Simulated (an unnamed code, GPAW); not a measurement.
# A Ga chain with one P atom in line: relaxation, then transmission at several levels, part 2 of 4

Aim: the conductance of a Ga chain with one P atom in line after relaxation, and whether geometry, basis or functional moves it most.

GPAW 26.7.0 and the unnamed code; unnamed-code plane waves; relaxation of the junction with the lead ends held; PAW set soft_1 (the session's first sound run).

So far. Step 2 (Relaxation): The relaxation lowered the energy of the cell by 0.719 eV.

### Step 3. Plane waves, PBE

Plane waves give the reference curve, free of the bias of atom-centred orbitals.

This step: unnamed-code plane waves; Landauer transmission by layers, zero bias; PAW set soft_1 (unnamed code).

input.yaml reads:

```yaml
crystal:
  lattice:
    - [9.0, 0.0, 0.0]
    - [0.0, 9.0, 0.0]
    - [0.0, 0.0, 32.5716]
  atoms:
    - { symbol: Ga, position: [0.5, 0.5, 0.0391445308] }
    - { symbol: Ga, position: [0.5, 0.5, 0.1174335925] }
    - { symbol: Ga, position: [0.5, 0.5, 0.1957226541] }
    - { symbol: Ga, position: [0.5, 0.5, 0.2740117157] }
    - { symbol: Ga, position: [0.588124478, 0.4282120173, 0.3553385982] }
    - { symbol: Ga, position: [0.5178197526, 0.4887216636, 0.4407861638] }
    - { symbol: P, position: [0.6091740344, 0.4234735563, 0.5031639086] }
    - { symbol: Ga, position: [0.5167711072, 0.4916430789, 0.5643975032] }
    - { symbol: Ga, position: [0.4551401942, 0.609673528, 0.6449969936] }
    - { symbol: Ga, position: [0.5, 0.5, 0.7259882843] }
    - { symbol: Ga, position: [0.5, 0.5, 0.8042773459] }
    - { symbol: Ga, position: [0.5, 0.5, 0.8825664075] }
    - { symbol: Ga, position: [0.5, 0.5, 0.9608554692] }
kpoints:
  mp_grid: { grid: [1, 1, 3] }
hamiltonian:
  xc: pbe
  pseudopotentials: { kind: paw, paw: { folder: soft_1 } }
scf:
  occupations: { method: fermi_dirac, width: 0.1 }
output:
  transmission:
    leads: [[0, 1]]
    e_range: [-2, 2]
    de: 0.025
    kmesh: [1, 1]
    reduced_basis: true
  write_potential: true
  write_density: true
  volumetric_format: npy
```

Run with:

```console
dft run input.yaml --threads 4 --pin off --max-ram 8192MiB --backend cpu --events-out ev --progress --plain --runs-dir out
```

Numbers of over 12 decimals in the logs are rounded to 6 here.

The log of the run:

```text
[...]
Crystal: 13 atoms, lattice volume = 2638.300 Å³
Basis set: ecut = 420 eV, 51505 PW (Γ)
Bands: 97, of which v1, the nominal top of the filled ones, is band 81 counted from 1 (80 counted from 0)
Symmetry: 1 space group operations
[...]
k-points: 2 of 3 (time reversal used)
[...]
SCF iter   1: F=—  HF=-46139.131877 eV  |F-HF|=—  |Δ(HF+E_count)|=         —  Δρ=1.06e-2  dr2=1.20e1  ethr=3.10e-3  ⟨swp⟩=6.0  Hψ=813  notcnv=0
[...]
SCF iter  14: F=-46136.719508 eV  HF=-46136.719508 eV  |F-HF|=5.88e-9  |Δ(HF+E_count)|=   1.78e-8  Δρ=4.70e-7  dr2=1.86e-8  ethr=6.21e-11  ⟨swp⟩=7.5  Hψ=485  notcnv=0
SCF 1 converged in 14 iterations: F = -46136.719508 eV  dr2 = 1.86e-8
[...]
transmission: 41 of 246 steps passed
transmission: 82 of 246 steps passed
[...]
transmission: 246 of 246 steps passed
WARN: The output density's exchange-correlation potential varies sharply where the density is thin. Do not read a vacuum level from v_tot or v_xc, or from such a field of the output density. On a cell that repeats whose density bears no net charge and no dipole along the vacuum's axis use v_es (v_loc + v_h of the components); under efield.dipole_correction with no amplitude use v_es + v_field, which holds any externa [...]
SCF converged after 14 iterations
Free energy (F): -46136.719508 eV
[...]
Internal energy: -46136.055737 eV  (E = F + TS)
E sigma→0 (E₀):  -46136.387623 eV
Entropy (-TS):   -0.663770 eV (-51.059 meV/atom)
Fermi energy:    -2.537484 eV
[...]
--- Band table (eV) ---
  k-point 0: bands = [... 77 lower, -2.7551, -2.7355, -2.6241, -2.5476, -2.4197, -2.3729, -2.2562, -2.0893, ... 12 higher]
  k-point 1: bands = [... 77 lower, -2.7574, -2.7374, -2.6153, -2.5459, -2.4448, -2.3925, -2.2283, -2.0650, ... 12 higher]
--- Transmission ---
  basis      : 717 plane waves across, 41 finite elements along
  points     : 1, standing for a mesh of 1 x 1
  filling    : by the input's occupations and mesh, since the crystals that have channels conduct as metals do. If one of these is a semiconductor, that mesh has misplaced its level
  energies   : 161 from -2.000000 to 2.000000 eV about the Fermi level, 0.025000 eV apart; the leads are filled to 0.000000 eV, and channels, transmission and decay are at 0.000000 eV
  crystal 0  : Ga1, at the sites [0, 1], period 2.5500 Å, over 20.40 Å; its Hamiltonian steps by up to 45.6 meV: too much for a lead, lay more layers or, if its atoms are ordered, name the step of that order
    offset         : up to 0.0000 Å between an atom of the period and one for which it stands
    filled         : 47.5 meV over the level at which it is neutral
    channels       : 3.000000e0 a spin
    conductance    : 2.8696e14 S/m² at 300 K; may be off by some 0.0 % by where its bands' edges are placed, 0.0 % from the distance to neutral
  junction   : crystal 0 to crystal 0, 0.70 to 30.72 Å
    transmission   : 1.713747e-1 a spin
    error estimate : 1.781479e-5 a spin from the reduction of the transverse basis, at the most 3.643208e-2 at -1.100000 eV
    conductance    : 1.6291e13 S/m² at 300 K (1.6291e13 on every other energy)
    error estimate : 0.0 % from the energy spacing and 0.0 % from band edges of the leads and from resonances (wavevectors taken as independent; lower de), 0.0 % from the reduction of the transverse basis, 24.3 % from the steps of its leads' Hamiltonians or their offsets (lay more layers), 13.4 % from the distance to neutral
    resistance     : 5.7899e-2 Ω µm² beyond half of each lead's own
```

Run time: 65 s. Hardware: 4 threads of Intel Xeon Platinum 8488C (Sapphire Rapids), shared host; peak memory 2.6 GiB.

Reading the cycles: dr2 is the Hartree energy of the density residual (eV), the measure of convergence; HF is the Harris–Foulkes estimate of the energy, which meets the free energy F at convergence.

Numbers from this step:

| Item | Value |
| --- | --- |
| free energy | -46136.7195 eV |
| lead level | 0 eV from the Fermi level |
| transmission at the Fermi level (one spin) | 0.1714 |
| open channels of the lead at the Fermi level (one spin) | 3 |
| step of the potential along the lead | 45.6 meV |
| offset of the lead | 0 Å |
| filling of the lead less its bulk value, in size | 47.5 meV |
| conductance | 0.1703 G₀ |

One spin. Table of transmission, zone mean by energy, zero at the Fermi level:

| energy (eV) | transmission, zone mean |
| --- | --- |
| -2.0000 | 0.0519 |
| -1.7500 | 0.0482 |
| -1.5000 | 0 |
| -1.4250 | 0.430 |
| -1.2500 | 0.0224 |
| -1.0000 | 0.0783 |
| -0.7500 | 0.0260 |
| -0.5000 | 0.00738 |
| -0.2500 | 0.0246 |
| 0.0000 | 0.171 |
| 0.2500 | 0.294 |
| 0.5000 | 0.579 |
| 0.7500 | 0.979 |
| 1.0000 | 1.30 |
| 1.2500 | 1.51 |
| 1.5000 | 1.61 |
| 1.7500 | 1.73 |
| 2.0000 | 1.97 |

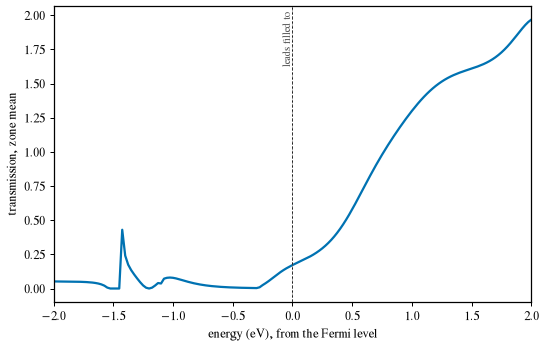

Transmission, zone mean, plotted against energy.

One spin. Open channels, zone mean against energy, zero at the Fermi level:

| energy (eV) | open channels, zone mean |
| --- | --- |
| -2.0000 | 1 |
| -1.7500 | 1 |
| -1.5000 | 0 |
| -1.2500 | 1 |
| -1.0000 | 1 |
| -0.7500 | 1 |
| -0.5000 | 1 |
| -0.2500 | 3 |
| 0.0000 | 3 |
| 0.2500 | 3 |
| 0.5000 | 3 |
| 0.7500 | 3 |
| 1.0000 | 3 |
| 1.2500 | 3 |
| 1.5000 | 3 |
| 1.7500 | 3 |
| 2.0000 | 3 |

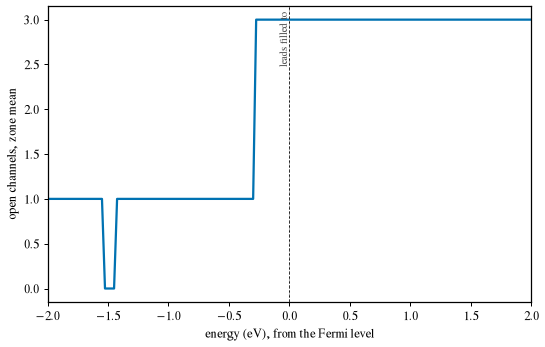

Open channels, zone mean, plotted against energy.

Crystal 0, spin -, k parallel (0, 0); distinct values, listed up to 1.5 1/Å. Im kz of the slowest decaying states against energy, zero at the Fermi level:

```csv
energy (eV),decay 1 (Å⁻¹),decay 2 (Å⁻¹),decay 3 (Å⁻¹),decay 4 (Å⁻¹)
-2.0000,0.641,0.642,1.14,1.27
-1.7500,0.594,0.595,1.11,1.24
-1.5000,0.005,0.542,0.543,1.08
-1.2500,0.484,0.485,1.05,1.19
-1.0000,0.418,0.419,1.01,1.16
-0.7500,0.338,0.340,0.981,1.13
-0.5000,0.232,0.234,0.946,1.10
-0.2500,0.910,1.07,1.18,1.18
0.0000,0.873,1.04,1.15,1.15
0.2500,0.834,1.01,1.13,1.13
0.5000,0.793,0.972,1.10,1.10
0.7500,0.750,0.938,1.07,1.07
1.0000,0.704,0.902,1.04,1.04
1.2500,0.655,0.864,1.00,1.01
1.5000,0.602,0.825,0.971,0.975
1.7500,0.544,0.784,0.936,0.942
2.0000,0.479,0.741,0.900,0.907
```

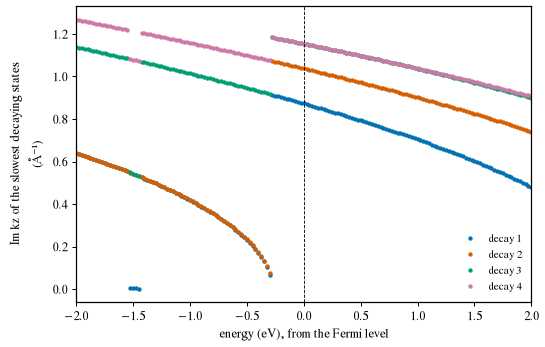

Im kz of the slowest decaying states, plotted against energy.

Crystal 0, spin -, k parallel (0, 0). Re kz of states that move upwards against energy, zero at the Fermi level:

| energy (eV) | channel 1 (Å⁻¹) | channel 2 (Å⁻¹) | channel 3 (Å⁻¹) |
| --- | --- | --- | --- |
| -2.000 | 1.18 | - | - |
| -1.500 | - | - | - |
| -1.000 | -1.18 | - | - |
| -0.500 | -1.13 | - | - |
| 0.000 | -1.09 | 0.262 | 0.264 |
| 0.500 | -1.04 | 0.440 | 0.441 |
| 1.000 | -0.999 | 0.567 | 0.567 |
| 1.500 | -0.956 | 0.671 | 0.672 |
| 2.000 | -0.914 | 0.764 | 0.764 |

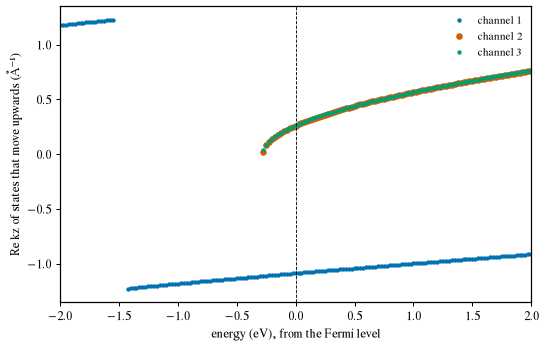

Re kz of states that move upwards against energy.

The electrostatic potential energy of an electron (with the applied field's), less the Fermi level, planar mean oscillates, so the rows of the table below give means over windows of 1.3 Å about each position, cut where the curve ends. Its first 14 maxima inside the range that stand out by 2 % of the span (Å: eV): 1.3: 3.54, 2.6: 3.62, 3.8: 3.55, 5.1: 3.63, 6.4: 3.52, 7.7: 3.51, 9.0: 3.33, 10.3: 3.37, 11.6: 3.21, 13.0: 3.52, 14.5: 3.58, 15.5: 3.72, 17.2: 3.67, 18.4: 3.57. Its first 14 minima: 0.7: 3.23, 1.9: 3.23, 3.2: 3.24, 4.5: 3.25, 5.8: 3.22, 6.9: 3.19, 8.4: 3.06, 9.6: 3.00, 11.0: 2.91, 12.2: 2.93, 13.8: 3.18, 14.9: 3.39, 16.4: 2.81, 17.8: 3.38.

Electrostatic potential energy of an electron (with the applied field's), less the Fermi level, planar mean against z; means over each step:

```csv
z (Å),"electrostatic potential energy of an electron (with the applied field's), less the Fermi level, planar mean (eV)"
0.65,3.41
1.95,3.42
3.25,3.42
4.55,3.44
5.85,3.40
7.15,3.36
8.45,3.23
9.75,3.20
11.05,3.10
12.35,3.18
13.65,3.37
14.95,3.54
16.25,3.08
17.55,3.50
18.85,3.35
20.15,3.19
21.45,3.13
22.75,3.22
24.05,3.22
25.35,3.36
26.65,3.39
27.95,3.45
29.25,3.42
30.55,3.43
31.85,3.40
```

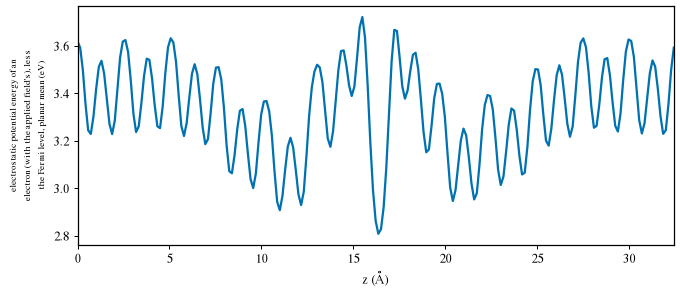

Electrostatic potential energy of an electron (with the applied field's), less the Fermi level, planar mean against z.

The valence density, planar mean oscillates, so the rows of the table below give means over windows of 2.61 Å about each position, cut where the curve ends. Its maxima inside the range that stand out by 2 % of the span (Å: e/Å³): 1.3: 0.213, 3.8: 0.208, 6.4: 0.215, 9.0: 0.210, 11.6: 0.214, 14.3: 0.213, 16.6: 0.0361, 18.4: 0.214, 21.0: 0.214, 23.6: 0.210, 26.2: 0.215, 28.8: 0.208, 31.3: 0.213. Its minima: 2.6: 0.0139, 5.1: 0.0139, 7.7: 0.0137, 10.3: 0.0118, 12.9: 0.0103, 15.2: 0.0243, 17.5: 0.0252, 19.7: 0.0119, 22.3: 0.0120, 24.9: 0.0136, 27.5: 0.0139, 30.0: 0.0138.

Valence density, planar mean against z; means over each step:

| z (Å) | valence density, planar mean (e/Å³) |
| --- | --- |
| 1.30 | 0.0618 |
| 3.92 | 0.0619 |
| 6.53 | 0.0620 |
| 9.14 | 0.0613 |
| 11.75 | 0.0604 |
| 14.36 | 0.0637 |
| 16.97 | 0.0442 |
| 19.58 | 0.0600 |
| 22.19 | 0.0596 |
| 24.80 | 0.0656 |
| 27.41 | 0.0660 |
| 30.02 | 0.0661 |

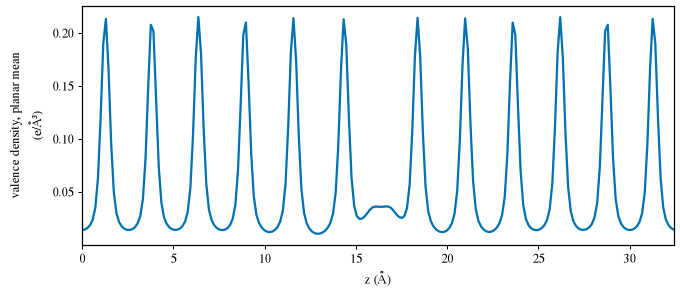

Valence density, planar mean, plotted against z.

The largest of the program's own error estimates on the conductance is 24 %. T at the Fermi level is 0.171; the potential still steps by 45.6 meV from one lead period to the next, more than the program accepts for a lead, so the cell is too short for a firm reference, and the program's own error estimates apply.

(Part 2 of 4 ends here.)

[Logs are printed without paths, hosts, clocks, repeated set-up lines and the standing remarks that a program may print on its own settings, such as how far it seeks lower states.]

[Hosts, paths, dates, database ids (printed as entryN), source tags and the programs' standing remarks are cut or masked in the printed files.]
